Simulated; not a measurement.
SnPH₇: several calculations on one system

Part 1: Relaxation

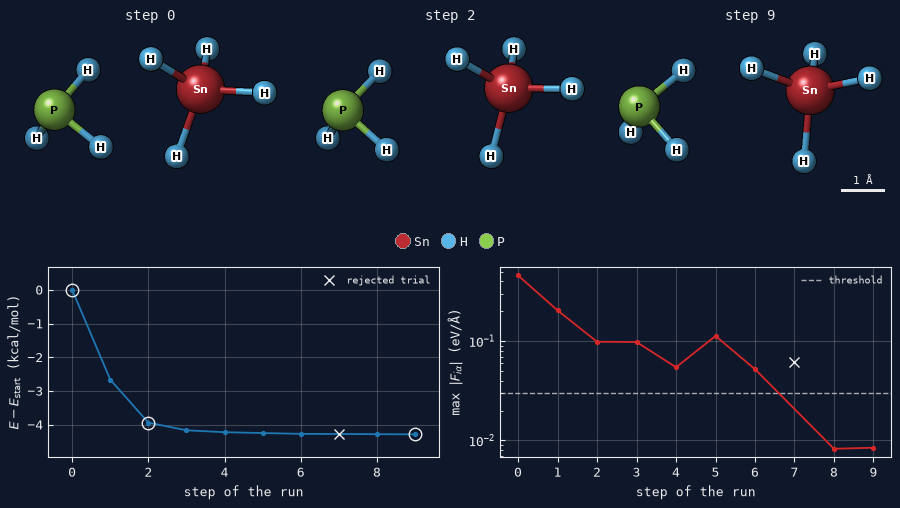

Frames of a relaxation of SnPH7, marked on the history of the run. A ball-and-stick model, seen from a free direction.

The run was meant to prepare an end point of a later path (reaction) calculation, from a guessed geometry; whether the relaxed structure still is that end point isn't judged here.

Computed with an electronic-structure code, RKS BHLYP-D4/def2-SVP.

Input
```yaml
crystal:
  periodic: [false, false, false]
  atoms:
    - { symbol: Sn, position_ang: [0.280447, -0.039927, -0.158215] }
    - { symbol: H, position_ang: [0.162314, -0.099108, 1.565051] }
    - { symbol: H, position_ang: [1.906123, 0.112334, -0.649481] }
    - { symbol: H, position_ang: [-0.619101, 1.303128, -0.697567] }
    - { symbol: H, position_ang: [-0.380287, -1.463321, -0.823304] }
    - { symbol: P, position_ang: [-2.992641, 0.227384, 1.478612] }
    - { symbol: H, position_ang: [-2.844664, -0.788876, 0.506612] }
    - { symbol: H, position_ang: [-3.550436, -0.647944, 2.446221] }
    - { symbol: H, position_ang: [-1.662255, 0.084231, 1.952272] }
basis:
  gaussian: { orbitals: def2-SVP }
hamiltonian:
  xc: { name: BHLYP }
  dispersion: d4
relax:
  f_tol: 0.03
  max_steps: 50
```

Launched with:
```bash
dft run input.yaml --threads 1 --pin off --max-ram 2048MiB --backend cpu --events-out ev --progress --plain --runs-dir out
```

Describe the path.

Answer. Over 8 accepted moves (9 points after the start) the energy falls by 4.29 kcal/mol. Largest force component: 0.46 eV/Å at the start, 0.0084 eV/Å at the end. The line search rejected the trial step at point 7 of the run, counted from 0. H2 moves most after the best rigid fit: 0.66 Å. By element the largest moves are H 0.66 Å, P 0.39 Å, Sn 0.23 Å. Among the contacts that change: Sn1–H2 1.728 → 1.704 Å. From step 0 to 2: H2 moves most (0.36 Å), energy −3.94 kcal/mol. From step 2 to 9: H atoms move most (0.32 Å), energy −0.35 kcal/mol.

```tsv
step	E − E(0), kcal/mol	largest force component, eV/Å	note
0	0.00	0.4605	
1	-2.67	0.2046	
2	-3.94	0.0988	
3	-4.17	0.0983	
4	-4.22	0.0546	
5	-4.25	0.1129	
6	-4.27	0.0523	
7	-4.27	0.0625	rejected
8	-4.28	0.0082	
9	-4.29	0.0084
```

Part 2: Relaxation

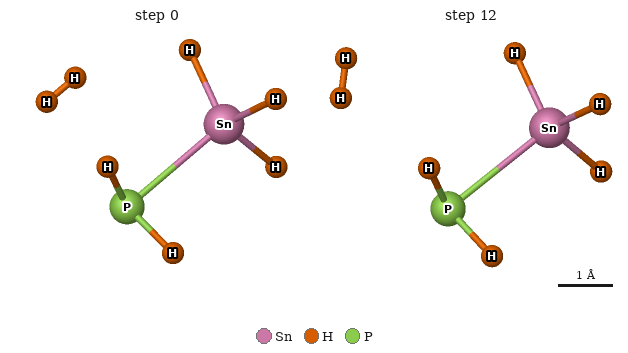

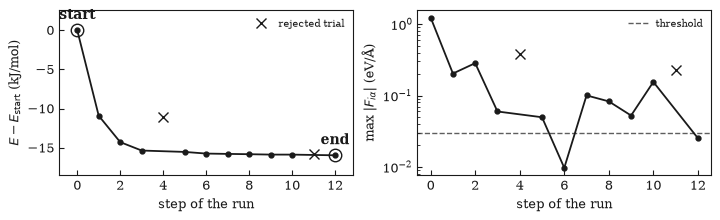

First and last geometry of a relaxation of SnPH7, with the history of the run. The picture is a ball-and-stick view, seen at a tilt.

The run was meant to prepare an end point of a later path (reaction) calculation, from a guessed geometry; whether the relaxed structure still is that end point isn't judged here.

All numbers below come from RKS BHLYP-D4/def2-SVP.

Input file:
```yaml
crystal:
  periodic: [false, false, false]
  atoms:
    - { symbol: Sn, position_ang: [-0.587647, -0.072569, -0.420225] }
    - { symbol: H, position_ang: [0.018536, 0.115028, 2.460389] }
    - { symbol: H, position_ang: [0.901751, 0.090631, 0.391602] }
    - { symbol: H, position_ang: [-0.728075, 1.215344, -1.534764] }
    - { symbol: H, position_ang: [-0.586573, -1.545943, -1.288521] }
    - { symbol: P, position_ang: [-2.46582, 0.119307, 1.181401] }
    - { symbol: H, position_ang: [-3.444373, -0.246908, 0.221192] }
    - { symbol: H, position_ang: [-2.297015, -1.197376, 1.677617] }
    - { symbol: H, position_ang: [-0.511284, 0.210387, 2.931509] }
basis:
  gaussian: { orbitals: def2-SVP }
hamiltonian:
  xc: { name: BHLYP }
  dispersion: d4
relax:
  f_tol: 0.03
  max_steps: 50
output:
  orbitals: {}
```

Command:
```bash
dft run input.yaml --threads 1 --pin off --max-ram 2048MiB --backend cpu --events-out ev --progress --plain --runs-dir out
```

**Did the run converge, and what did it change?**

It converged. Over 10 accepted moves (12 points after the start) the energy falls by 16.0 kJ/mol. The largest force component goes from 1.2 to 0.025 eV/Å. The line search rejected the trial steps at points 4, 11 of the run, counted from 0. The forces were under the threshold at step 6 (counted from 0), but the run went on from there. H2 moves most after the best rigid fit: 0.89 Å. Largest moves by element: H 0.89 Å, Sn 0.23 Å, P 0.14 Å. Near-neighbour distances that change, for instance: Sn1–P6 2.476 → 2.524 Å, H2–H9 0.715 → 0.754 Å.

Limits of the set-up: the start holds two separate molecules, 2.2 Å apart at their closest, whose relative position is a soft coordinate.

Part 3: Path

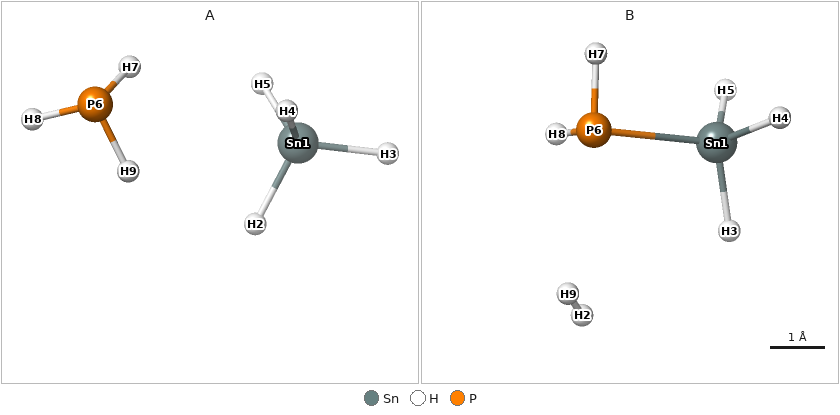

The two relaxed end points of a path for SnPH₇, made up at the start of SnH4 and PH3. A ball-and-stick model, seen at a tilt.

The calculation used RKS BHLYP-D4/def2-SVP.

Settings: 7 movable images; climbing image; force threshold 0.05 eV/Å; iteration limit 60.

Start:
```xyz
9

Sn    0.4965   -0.0914   -0.2037
H     0.8108   -0.2221    1.4661
H     1.9512    0.1999   -1.0427
H    -0.5872    1.1960   -0.4709
H    -0.1983   -1.5430   -0.7646
P    -3.3733    0.2350    1.5383
H    -2.9005   -0.6494    0.5378
H    -3.7920   -0.8088    2.4008
H    -2.1076    0.3718    2.1592
```

End:
```xyz
9

Sn   -0.5931   -0.1546   -0.6296
H     0.1883    0.2275    3.3384
H     0.8681    0.0330    0.2293
H    -0.7191    1.0709   -1.8102
H    -0.6064   -1.6812   -1.3949
P    -2.5123    0.1152    0.9881
H    -3.4906   -0.3090    0.0540
H    -2.3483   -1.1742    1.5536
H    -0.4870    0.5601    3.2915
```

Question: Predict the minimum-energy path and its barrier.

Answer: Forward barrier 3.06 eV, backward barrier 3.09 eV, with image 4 at the top; the reaction energy is −0.03 eV. Breaking: P6–H9 (1.42 → 1.94 at the top → 3.10 Å), Sn1–H2 (1.70 → 2.02 at the top → 4.06 Å). Forming: H2–H9 (3.06 → 0.98 at the top → 0.75 Å), Sn1–P6 (4.26 → 2.96 at the top → 2.52 Å). The band converged in 32 iterations. The largest component of the band force went from 5.2 to 0.044 eV/Å. The climbing image converged on the top of the path. Its vibrational analysis gives one imaginary mode (1787i cm⁻¹), as a transition state must have.

Energies of the converged images:

```csv
image,path (Å),E (eV)
0,0.00,0.000
1,1.58,0.005
2,3.16,0.015
3,4.74,0.108
4,6.32,3.059
5,8.52,0.062
6,10.72,-0.004
7,12.93,-0.012
8,15.13,-0.034
```

The geometry at the top of the path:

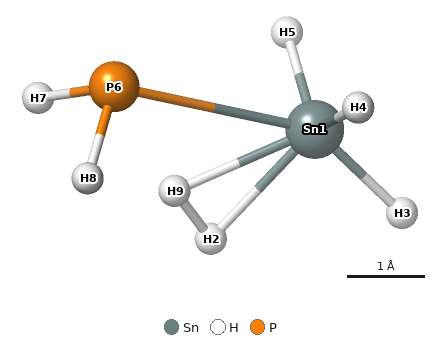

Limits of the set-up: the start holds two separate molecules, 3.1 Å apart at their closest, whose relative position is a soft coordinate.

Wall time of the runs: BHLYP-D4/def2-SVP relaxation (2 runs, 9 atoms), 17 to 22 s each; BHLYP-D4/def2-SVP vibrational analysis, 71 s; BHLYP-D4/def2-SVP path search (9 atoms), 6.2 min. They ran on one thread of Intel Xeon 6975P-C (Granite Rapids). This isn't a like-for-like benchmark. The hosts were shared, and the program was a development build.
